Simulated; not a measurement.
# Ge8MoW3: further runs on a relaxed guess

Aim: for this structure of Ge8MoW3, compute bands, density of states and charges and repeat the electronic structure at other levels of theory.

Program: an electronic-structure code. Level of theory: DFT PBE, scalar-relativistic, plane waves, PAW, unless a step names another level. These are calculated values, not measurements.

## (1) The starting structure

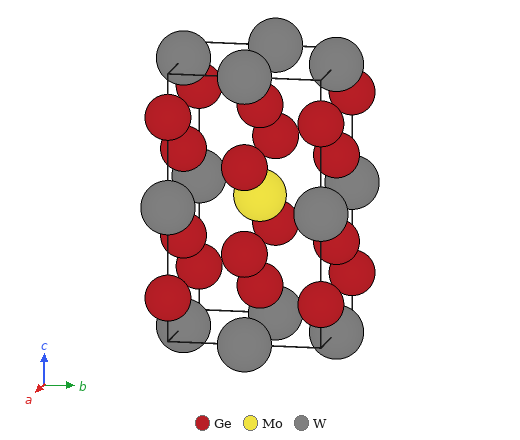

Start, viewed slightly off an axis; germanium red, molybdenum yellow, tungsten grey. Atoms on the faces are drawn again on the opposite ones.

As a file:

```xyz
12
Lattice="4.7264 0.0000 0.0000 0.0000 4.7264 0.0000 0.0000 0.0000 8.2859" Properties=species:S:1:pos:R:3 pbc="T T T"
Ge    0.0000    2.3632    2.8014
Ge    0.0000    0.0000    6.9404
Ge    2.3632    2.3632    6.9367
Ge    2.3632    0.0000    2.8014
Ge    0.0000    2.3632    5.4845
Ge    0.0000    0.0000    1.3455
Ge    2.3632    2.3632    1.3492
Ge    2.3632    0.0000    5.4845
Mo    2.3632    2.3632    4.1429
W     0.0000    2.3632    0.0000
W     0.0000    0.0000    4.1429
W     2.3632    0.0000    0.0000
```

The cell was relaxed beforehand at this level, from a generated guess; it is a trial structure. At a tolerance of 0.05 Å it has space group P4/mmm (No. 123); it has 15.42 Å³/atom, an uncorrected energy of +0.02 eV/atom over the elements.

## (2) Electronic structure at the relaxed geometry

input.yaml reads:

```yaml
crystal:
  lattice:
    - [4.7264059133, 0.0, 0.0]
    - [0.0, 4.7264059133, 0.0]
    - [0.0, 0.0, 8.2858939397]
  atoms:
    - { symbol: Ge, position: [0.0, 0.5, 0.3380868472] }
    - { symbol: Ge, position: [0.0, 0.0, 0.837613504] }
    - { symbol: Ge, position: [0.5, 0.5, 0.8371736405] }
    - { symbol: Ge, position: [0.5, 0.0, 0.3380868472] }
    - { symbol: Ge, position: [0.0, 0.5, 0.6619131528] }
    - { symbol: Ge, position: [0.0, 0.0, 0.162386496] }
    - { symbol: Ge, position: [0.5, 0.5, 0.1628263595] }
    - { symbol: Ge, position: [0.5, 0.0, 0.6619131528] }
    - { symbol: Mo, position: [0.5, 0.5, 0.5] }
    - { symbol: W, position: [0.0, 0.5, 0.0] }
    - { symbol: W, position: [0.0, 0.0, 0.5] }
    - { symbol: W, position: [0.5, 0.0, 0.0] }
basis:
  ecutwfc: 420
kpoints:
  mp_grid: { grid: [8, 8, 6] }
  band_path:
    path:
      - [[0.0, 0.0, 0.0], [0.0, 0.5, 0.0], [0.5, 0.5, 0.0], [0.0, 0.0, 0.0], [0.0, 0.0, 0.5], [0.0, 0.5, 0.5], [0.5, 0.5, 0.5], [0.0, 0.0, 0.5]]
      - [[0.0, 0.5, 0.0], [0.0, 0.5, 0.5]]
      - [[0.5, 0.5, 0.0], [0.5, 0.5, 0.5]]
    npoints: 10
hamiltonian:
  xc: pbe
scf:
  occupations: { method: gaussian, width: 0.1 }
  n_extra_bands: 30
output:
  forces: true
  stress: true
  eigenvalues: true
  populations: true
  dos: { projected: true, de: 0.02, nscf_kmesh: { grid: [10, 10, 8] } }
  bader: false
  write_density: true
  write_potential: true
  elf: true
  volumetric_format: npy
```

Launch:

```console
> dft run input.yaml --threads 1 --pin off --max-ram 2560MiB --backend cpu --events-out ev --progress --plain --runs-dir out
```

What it wrote:

```text
Warning: RAYON_NUM_THREADS=1 ignored (pool sized by the plan → 1); use --threads N
scf.n_extra_bands = 30 over 84 filled bands (N_el = 168.0): the run solves 114 bands
Engine: dft, x86_64-unknown-linux-gnu
Pseudopotentials: kind: paw
Pseudopotential: Ge, paw, valence charge 14, recommended cutoff 420 eV (normal), Ge.paw
Pseudopotential: Mo, paw, valence charge 14, recommended cutoff 420 eV (normal), Mo.paw
Pseudopotential: W, paw, valence charge 14, recommended cutoff 420 eV (normal), W.paw
Functional definition: PBE
  parameter kappa = 0.804
  parameter beta = 0.06672455060314922
  exchange = pbe_x(kappa = kappa, mu = beta*pi^2/3)
  correlation = pbe_c(beta = beta)
Crystal: 12 atoms, lattice volume = 185.098 Å³
Basis set: ecut = 420 eV, 3619 PW (Γ), exchange–correlation on 64×64×120 points (8 copies of the dense FFT grid, shifted against one another)
Bands: 114, of which v1, the nominal top of the filled ones, is band 84 counted from 1 (83 counted from 0)
Symmetry: 16 space group operations
Space group: P4/mmm (ITA 123), of the structure as read, at distance tolerance 5.7e-5 Å
k-points: 60 of 384
Non-local potential: Ge, projectors of the file, l = 0: 2, l = 1: 2, l = 2: 3, l = 3: 1
Non-local potential: Mo, projectors of the file, l = 0: 3, l = 1: 2, l = 2: 2, l = 3: 1
Non-local potential: W, projectors of the file, l = 0: 3, l = 1: 2, l = 2: 2, l = 3: 1
PAW form: soft (Blöchl's): semilocal exchange-correlation on the pseudo side does not see the compensation charge
PAW one-centre angular grid: Ge, 590 points (default); XC on 64 Gauss nodes
PAW one-centre angular grid: Mo, 590 points (default); XC on 64 Gauss nodes
PAW one-centre angular grid: W, 590 points (default); XC on 64 Gauss nodes
Initial density: superposition of atomic densities (neutral atoms: chi_scale 0, normalization atom), corrected by the library's trained network
Initial wavefunctions: pseudopotential atomic-orbital guess
Functional: x = pbe(κ = 0.804, μ = 0.2195149727645171), c = pbe(β = 0.06672455060314922)
SCF iter   1: F=—  HF=-70470.127378 eV  |F-HF|=—  |Δ(HF+E_count)|=         —  Δρ=3.23e-3  dr2=1.72e-2  ethr=1.77e-3  ⟨swp⟩=5.0  Hψ=27495  notcnv=0  defer=241
preconditioner: auto → Kerker (q_TF=auto, 2.685 Å⁻¹)  [metal: Δε(μ)=0.010 eV  Ē_g=21.190 eV  σ=0.100 eV  W_gap=0.06  n_scr=58 (ndim 8)  ℏωp=31.8 eV  f_vac=0.000  D(μ)=3.51/eV (n_scr^D=16)]
SCF iter   2: F=—  HF=-70470.128226 eV  |F-HF|=—  |Δ(HF+E_count)|=   8.48e-4  Δρ=1.90e-3  dr2=6.51e-3  ethr=1.02e-5  ⟨swp⟩=1.0  Hψ=7920  notcnv=0  defer=318
SCF iter   3: F=—  HF=-70470.128417 eV  |F-HF|=—  |Δ(HF+E_count)|=   1.91e-4  Δρ=3.21e-4  dr2=2.78e-4  ethr=3.87e-6  ⟨swp⟩=2.0  Hψ=6940  notcnv=0  defer=318
SCF iter   4: F=—  HF=-70470.128312 eV  |F-HF|=—  |Δ(HF+E_count)|=   1.05e-4  Δρ=1.35e-4  dr2=3.60e-5  ethr=1.66e-7  ⟨swp⟩=2.0  Hψ=9582  notcnv=0  defer=318
SCF iter   5: F=—  HF=-70470.128506 eV  |F-HF|=—  |Δ(HF+E_count)|=   1.95e-4  Δρ=3.63e-5  dr2=1.80e-6  ethr=2.15e-8  ⟨swp⟩=2.0  Hψ=9310  notcnv=0  defer=318
SCF iter   6: F=—  HF=-70470.128507 eV  |F-HF|=—  |Δ(HF+E_count)|=   3.46e-7  Δρ=6.59e-6  dr2=1.41e-7  ethr=1.07e-9  ⟨swp⟩=2.5  Hψ=8474  notcnv=0  defer=318
SCF iter   7: F=-70470.128507 eV  HF=-70470.128507 eV  |F-HF|=8.95e-9  |Δ(HF+E_count)|=   1.83e-8  Δρ=1.48e-6  dr2=1.04e-8  ethr=5.95e-11  ⟨swp⟩=12.2  Hψ=44906  notcnv=0
SCF 1 converged in 7 iterations: F = -70470.128507 eV  dr2 = 1.04e-8
NSCF: frozen V_eff on 93 k-points
NSCF: frozen V_eff on 105 k-points
SCF converged after 7 iterations
Free energy (F): -70470.128507 eV
Harris-Foulkes:  -70470.128507 eV  (|F-HF|=8.95e-9)
Internal energy: -70470.110364 eV  (E = F + TS)
E sigma→0 (E₀):  -70470.119435 eV
Entropy (-TS):   -0.018143 eV (-1.512 meV/atom)
Fermi energy:    17.125998 eV
--- Per-component energies (eV) ---
  E_band       = -836.260454
  E_kinetic    = 2696.561494
  E_local      = -18275.626989  (includes V_loc(G=0)·N_el)
  E_nonlocal   = 3499.087012
  E_hartree    = 7872.631899
  E_xc         = -1595.953341
  E_vxc        = -1472.695492  (∫ρ·V_xc dr)
  E_paw        = -45052.369364  (= ΣΔE_a)
  E_vpaw       = -3028.850583  (= ΣTr[D̂ρ^β])
  E_aug_tail   = 0.002437  (compensation charges beyond the density's cutoff)
  E_ewald      = -19614.443513
  E_smearing   = -0.018143  (= −TS)
  E_closure    = -0.000000  (closes the sum)
  Σ components = -70470.128507   (vs F -70470.128507, Δ=0.00e0)
--- Forces (eV/Å), atoms counted from 1 ---
  atom   1  Ge     0.00000000     0.00000000    -0.00058064
  atom   2  Ge    -0.00000000     0.00000000    -0.00020915
  atom   3  Ge    -0.00000000     0.00000000    -0.00035723
  atom   4  Ge    -0.00000000     0.00000000    -0.00058064
  atom   5  Ge     0.00000000     0.00000000     0.00058064
  atom   6  Ge    -0.00000000     0.00000000     0.00020915
  atom   7  Ge     0.00000000     0.00000000     0.00035723
  atom   8  Ge    -0.00000000     0.00000000     0.00058064
  atom   9  Mo     0.00000000     0.00000000     0.00000000
  atom  10  W      0.00000000     0.00000000     0.00000000
  atom  11  W     -0.00000000     0.00000000     0.00000000
  atom  12  W      0.00000000     0.00000000     0.00000000
  max |Σ_I F_I| component: 3.36e-18 eV/Å
--- Stress (GPa, compression-positive) ---
       -0.017855       0.000000       0.000000
        0.000000      -0.017855       0.000000
        0.000000       0.000000      -0.006102
  P = ⅓ Tr σ = -0.0139 GPa (-0.139 kbar)
--- Band table (eV; the first three rows and the last of 60) ---
  k-point 0: bands = ["-56.8888", "-56.8807", "-56.8484", "-43.7938", "-21.2499", "-21.2499", "-21.1527", "-21.1527", "-21.1359", "-21.1316", "-21.1316", "-21.1080", "-21.0968", "-17.9513", "-17.9513", "-17.8880", "-7.6900", "-7.6562", "-7.6562", "-7.6479", "-7.6431", "-7.6415", "-7.6353", "-7.6337", "-7.6337", "-7.6337", "-7.6291", "-7.6164", "-7.6164", "-7.6118", "-7.5952", "-7.5935", "-7.5935", "-7.5934", "-7.5926", "-7.5880", "-7.5648", "-7.5550", "-7.5550", "-7.5527", "-7.5487", "-7.5487", "-7.5442", "-7.5423", "-7.5380", "-7.5331", "-7.5286", "-7.5173", "-7.5165", "-7.5165", "-7.5132", "-7.5120", "-7.5120", "-7.5072", "-7.5071", "-7.4957", "3.3743", "5.2564", "6.3265", "7.4512", "7.5150", "10.7073", "10.7104", "11.0091", "11.0460", "11.0460", "11.7503", "11.7503", "12.1792", "12.8148", "12.9496", "14.1787", "14.3400", "14.3400", "14.4232", "14.7439", "14.7439", "15.3854", "15.7230", "15.7230", "16.5580", "16.5580", "16.6595", "16.6595", "17.6189", "17.8244", "19.1932", "19.2761", "19.5163", "19.5182", "19.5371", "19.6684", "19.8179", "19.8499", "20.4496", "20.4496", "20.6690", "20.6690", "20.7860", "20.8144", "21.0762", "21.5799", "22.0819", "22.2347", "22.2347", "22.6052", "22.6052", "23.4705", "23.8444", "24.4073", "24.5644", "25.5589", "25.8984", "25.8984"]
  k-point 1: bands = ["-56.8888", "-56.8807", "-56.8484", "-43.7938", "-21.2499", "-21.2499", "-21.1527", "-21.1527", "-21.1359", "-21.1316", "-21.1316", "-21.1080", "-21.0968", "-17.9513", "-17.9513", "-17.8880", "-7.6862", "-7.6542", "-7.6542", "-7.6463", "-7.6426", "-7.6401", "-7.6347", "-7.6344", "-7.6320", "-7.6320", "-7.6297", "-7.6203", "-7.6203", "-7.6200", "-7.6006", "-7.5982", "-7.5982", "-7.5969", "-7.5896", "-7.5850", "-7.5566", "-7.5521", "-7.5506", "-7.5506", "-7.5449", "-7.5449", "-7.5447", "-7.5423", "-7.5379", "-7.5331", "-7.5287", "-7.5182", "-7.5182", "-7.5169", "-7.5136", "-7.5136", "-7.5133", "-7.5081", "-7.5076", "-7.4984", "3.4416", "4.9276", "6.7461", "7.4666", "7.5330", "10.3462", "10.5406", "10.5614", "11.0820", "11.0820", "11.6856", "11.6856", "12.8935", "13.1429", "13.2500", "14.1914", "14.4084", "14.4437", "14.4437", "14.7974", "14.7974", "15.4414", "15.6334", "15.6334", "16.0521", "16.0521", "17.2452", "17.2452", "17.6181", "17.8240", "18.3884", "18.4525", "18.8177", "18.9222", "19.1931", "19.5371", "20.1089", "20.1089", "20.1984", "20.3083", "20.7808", "20.7808", "21.2896", "21.4732", "21.6743", "21.8783", "22.1863", "22.3885", "22.3885", "22.5790", "22.5790", "23.8078", "24.0837", "24.1281", "24.7565", "25.6061", "25.6061", "25.7742"]
  k-point 2: bands = ["-56.8888", "-56.8807", "-56.8484", "-43.7938", "-21.2499", "-21.2499", "-21.1527", "-21.1527", "-21.1358", "-21.1315", "-21.1315", "-21.1080", "-21.0969", "-17.9513", "-17.9513", "-17.8880", "-7.6755", "-7.6486", "-7.6486", "-7.6428", "-7.6424", "-7.6410", "-7.6362", "-7.6335", "-7.6310", "-7.6300", "-7.6300", "-7.6300", "-7.6261", "-7.6261", "-7.6079", "-7.6079", "-7.6075", "-7.6030", "-7.5867", "-7.5822", "-7.5505", "-7.5461", "-7.5423", "-7.5411", "-7.5411", "-7.5406", "-7.5379", "-7.5364", "-7.5364", "-7.5329", "-7.5288", "-7.5233", "-7.5233", "-7.5185", "-7.5185", "-7.5164", "-7.5134", "-7.5126", "-7.5088", "-7.5039", "3.6402", "4.4233", "7.4973", "7.5253", "7.5710", "9.3717", "10.2705", "10.3198", "11.1859", "11.1859", "11.5280", "11.5280", "13.8380", "13.8963", "14.0012", "14.2242", "14.3713", "14.7110", "14.7110", "14.9571", "14.9571", "15.3913", "15.3913", "15.4825", "15.5891", "15.5891", "17.2528", "17.2756", "17.6273", "17.8231", "17.8276", "17.9422", "17.9422", "18.0285", "19.1929", "19.4387", "19.4387", "19.5371", "20.2618", "20.5207", "21.0549", "21.0549", "21.7731", "21.9800", "21.9800", "22.1664", "22.2176", "22.4536", "22.4895", "23.2151", "23.2151", "23.5510", "24.7966", "24.7966", "24.8429", "24.8450", "25.4157", "26.3129"]
  k-point 59: bands = ["-56.8847", "-56.8847", "-56.8484", "-43.7937", "-21.2692", "-21.2659", "-21.1562", "-21.1562", "-21.1209", "-21.1203", "-21.1203", "-21.1177", "-21.0953", "-17.9544", "-17.9544", "-17.8856", "-7.6633", "-7.6618", "-7.6618", "-7.6609", "-7.6532", "-7.6532", "-7.6517", "-7.6406", "-7.6383", "-7.6367", "-7.6360", "-7.6358", "-7.6358", "-7.6337", "-7.6337", "-7.6322", "-7.5800", "-7.5800", "-7.5787", "-7.5744", "-7.5567", "-7.5567", "-7.5564", "-7.5464", "-7.5441", "-7.5406", "-7.5406", "-7.5357", "-7.5256", "-7.5237", "-7.5237", "-7.5196", "-7.5180", "-7.5173", "-7.5173", "-7.5075", "-7.4978", "-7.4956", "-7.4956", "-7.4951", "6.9325", "6.9719", "7.0002", "7.0002", "7.3005", "7.3345", "7.3345", "7.4854", "11.7448", "11.7448", "11.7800", "12.2620", "12.5603", "12.5983", "12.5983", "12.6716", "14.7899", "14.7899", "14.8043", "14.8322", "14.8880", "14.8886", "14.8886", "14.9116", "17.0346", "17.0346", "17.1394", "17.1503", "18.8825", "19.1959", "19.3185", "19.3185", "19.8549", "19.8549", "20.0131", "20.1408", "20.4227", "20.4227", "20.4244", "20.4638", "20.5757", "20.5757", "20.5807", "20.6472", "23.1758", "23.3157", "23.3688", "23.3935", "23.3935", "23.5098", "23.5098", "23.5778", "23.5793", "23.5793", "23.5918", "24.1879", "26.5892", "26.6580"]
--- Löwdin populations: 12 sites ---
  site symbol       q [e]
     0     Ge     14.0198
     1     Ge     14.0523
     2     Ge     14.0441
     3     Ge     14.0198
     4     Ge     14.0198
     5     Ge     14.0523
     6     Ge     14.0441
     7     Ge     14.0198
     8     Mo     13.9573
     9      W     13.7489
    10      W     13.7491
    11      W     13.7489
  spilling = 0.003118 (of n_electrons = 168.000000)
```

It took 6.9 min on 1 thread of Intel Xeon at 2.50GHz (Skylake/Cascade Lake), shared host; peak memory 1.6 GiB.

Site by site:

```csv
atom,Löwdin electrons
Ge1,14.02
Ge2,14.05
Ge3,14.04
Ge4,14.02
Ge5,14.02
Ge6,14.05
Ge7,14.04
Ge8,14.02
Mo9,13.96
W10,13.75
W11,13.75
W12,13.75
```

The Löwdin counts miss 0.52 of the 168 electrons, which the atomic orbitals do not span, so they are no charges.

From bands.tsv, the levels nearest the Fermi level at the path's corners, in eV from the Fermi level:

| point | band 81 | band 82 | band 83 | band 84 | band 85 | band 86 | band 87 | band 88 |
| --- | --- | --- | --- | --- | --- | --- | --- | --- |
| Γ | -0.57 | -0.57 | -0.47 | -0.47 | 0.49 | 0.70 | 2.07 | 2.15 |
| X | -1.70 | -1.61 | -0.62 | -0.53 | 0.40 | 0.56 | 1.29 | 1.52 |
| M | -0.26 | -0.26 | -0.16 | -0.15 | 1.73 | 1.85 | 2.11 | 2.11 |
| Γ | -0.57 | -0.57 | -0.47 | -0.47 | 0.49 | 0.70 | 2.07 | 2.15 |
| Z | -1.90 | -1.90 | -0.47 | -0.42 | 0.34 | 0.45 | 0.50 | 0.70 |
| R | -1.86 | -1.85 | -1.85 | -1.84 | 1.33 | 1.41 | 1.46 | 1.52 |
| A | -0.09 | -0.09 | 0.01 | 0.02 | 1.76 | 2.07 | 2.19 | 2.19 |
| Z | -1.90 | -1.90 | -0.47 | -0.42 | 0.34 | 0.45 | 0.50 | 0.70 |
| X | -1.70 | -1.61 | -0.62 | -0.53 | 0.40 | 0.56 | 1.29 | 1.52 |
| R | -1.86 | -1.85 | -1.85 | -1.84 | 1.33 | 1.41 | 1.46 | 1.52 |
| M | -0.26 | -0.26 | -0.16 | -0.15 | 1.73 | 1.85 | 2.11 | 2.11 |
| A | -0.09 | -0.09 | 0.01 | 0.02 | 1.76 | 2.07 | 2.19 | 2.19 |

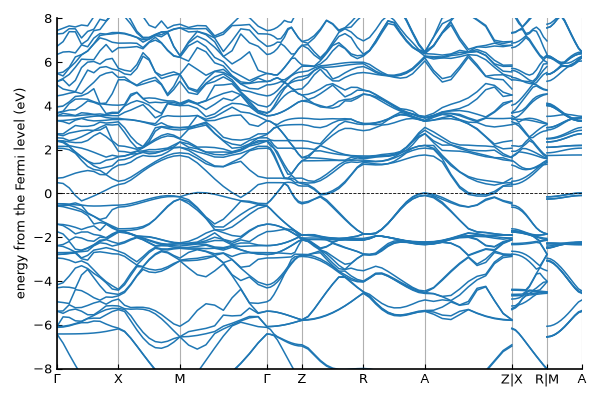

Bands along the path. Deeper bands lie below the window drawn.

Counts of states by energy window (eV from the Fermi level), total and by projection:

```
from  to  total  Ge 4s  Ge 4p  Mo 4d  W 5d
  -8  -7   2.03   1.03   0.52   0.10  0.33
  -7  -6   1.78   0.46   0.83   0.08  0.24
  -6  -5   4.78   0.31   3.09   0.25  0.83
  -5  -4   3.92   0.50   2.11   0.26  0.82
  -4  -3   5.63   0.56   2.47   0.53  1.70
  -3  -2  12.86   0.55   4.80   1.87  5.23
  -2  -1   8.01   0.24   2.86   1.30  3.40
  -1   0   3.82   0.12   0.63   0.83  2.18
   0   1   3.46   0.55   0.86   0.60  1.36
   1   2   8.38   1.28   1.75   1.53  3.54
   2   3   6.40   0.77   1.79   0.68  2.70
   3   4   9.13   1.05   3.40   0.63  2.34
   4   5   5.83   0.42   2.82   0.30  1.16
   5   6   6.32   0.28   3.22   0.23  0.93
```

A further 125 or so states lie below the table's range.

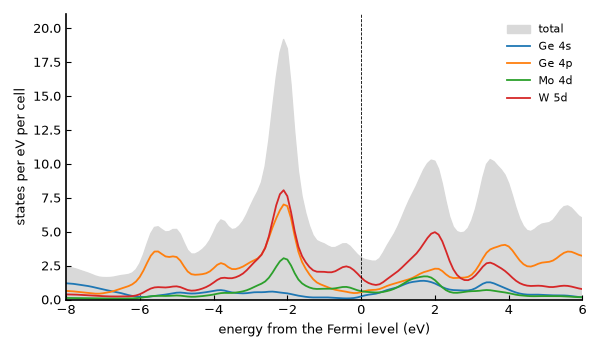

Total and projected density of states, smoothed over about 0.40 eV.

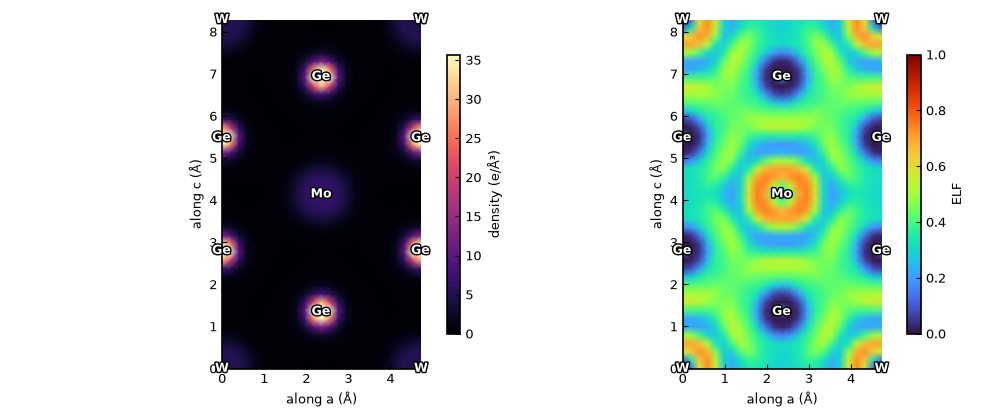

Density (left) and ELF (right) in a lattice plane of the grid's cell (edges 4.73 and 8.29 Å, at 0.500 of the third edge), which holds Ge and Mo and W. Only atoms in the plane are labelled; the density scale stops at 35.69 e/Å³. Both are smooth fields of the valence electrons: close to the nuclei they are not physical.

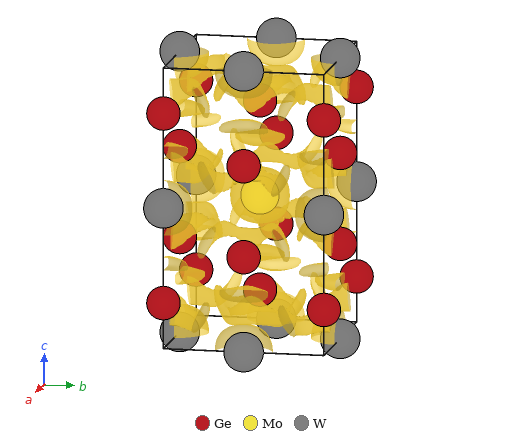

Surface of ELF = 0.48, drawn in one cell.

Outside the cores ELF peaks at 0.56 on the Ge–W line, 1.2 Å from Ge; 0.54 on the Ge–Mo line, 1.2 Å from Ge; 0.51 beside Ge, off the lines to its neighbours, 1.2 Å from Ge.

[end of part 1 of 2]
